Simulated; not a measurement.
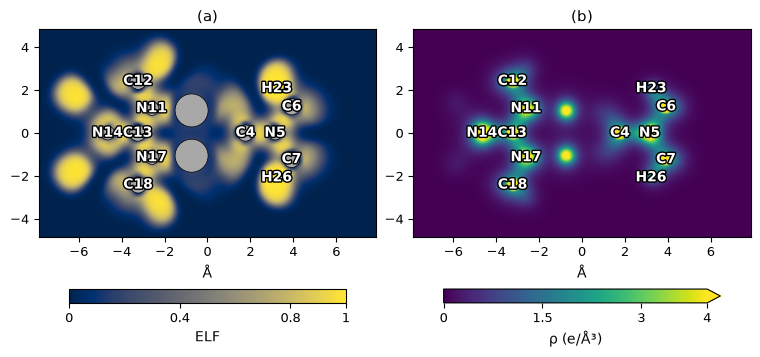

Figure. C10H24Cu2N6 (Cu2(guanMe)2). (a) electron localisation function; (b) total electron density on the plane of atoms C4, N5 and C7. Grey discs cover the atomic cores in the ELF map.

Geometry: r2SCAN-D4/def2-SVP.

Level of theory: RKS PBE0-D4/def2-TZVP.

```csv
atom,x (Å),y (Å),z (Å)
Cu,-0.9189,-0.7123,0.2716
N,-0.5831,-0.3354,2.0784
C,-0.7918,-1.3497,3.0959
C,0.1008,0.7781,2.3815
N,0.1538,1.2124,3.7049
C,1.3850,1.6676,4.3058
C,-1.0207,1.2284,4.5448
N,0.7330,1.4794,1.4288
C,0.9904,2.8942,1.6287
Cu,0.9235,0.7072,-0.2701
N,0.9996,-0.1508,-1.9367
C,2.2749,-0.3825,-2.5908
C,-0.0985,-0.7803,-2.3809
N,-0.1546,-1.2112,-3.7053
C,0.2876,-0.3725,-4.7944
C,-0.6572,-2.5178,-4.0578
N,-1.1428,-1.0003,-1.5684
C,-2.4702,-1.1655,-2.1328
H,-1.8078,-1.3231,3.5354
H,-0.0693,-1.2643,3.9275
H,-0.6692,-2.3490,2.6468
H,1.3789,2.7505,4.5388
H,2.2227,1.4642,3.6261
H,1.5708,1.1226,5.2509
H,-1.1503,2.2304,4.9967
H,-1.9095,1.0115,3.9377
H,-0.9732,0.4914,5.3706
H,0.8120,3.4354,0.6849
H,2.0360,3.1091,1.9234
H,0.3322,3.3354,2.3987
H,2.5677,0.4361,-3.2768
H,2.2828,-1.3213,-3.1734
H,3.0690,-0.4540,-1.8293
H,-0.5074,-0.2951,-5.5606
H,1.1991,-0.7558,-5.2942
H,0.4973,0.6375,-4.4186
H,-0.8142,-3.1092,-3.1464
H,-1.6121,-2.4782,-4.6176
H,0.0794,-3.0506,-4.6890
H,-2.7938,-2.2233,-2.1816
H,-3.2046,-0.6407,-1.4999
H,-2.5470,-0.7485,-3.1531
```

Q: Read the bonding off the picture.

A:
- The plane passes through C, N and H nuclei.
- C–N (1.34 Å): the density is about 2.5 e/Å³ at the midpoint; the ELF peaks at about 0.90 between the atoms (localised, covalent bonding).
- C–H (1.10 Å): the density is about 2 e/Å³ at the midpoint; the ELF climbs to about 1 towards the hydrogen, as it does in any bond to H (a covalent bond by its length).
- C–N (1.39 Å): the density is about 2.2 e/Å³ at the midpoint; the ELF peaks at about 0.90 between the atoms (a covalent bond).
- C–N (1.44 Å): ρ at the midpoint is about 2 e/Å³; the ELF peaks at about 0.90 between the atoms; localised, covalent bonding.

Cost: the PBE0-D4/def2-TZVP single point behind this (42 atoms in its input) took 6.5 s of wall time on one NVIDIA H100 GPU, with 2 threads of AMD EPYC 7R13. Command: `dft run in.yaml --threads 2 --pin off --events-out ev --progress --plain --max-ram 31744MiB --backend cuda --devices 0, --max-vram 18GiB`. The host and GPU were shared, and the program was a development build.
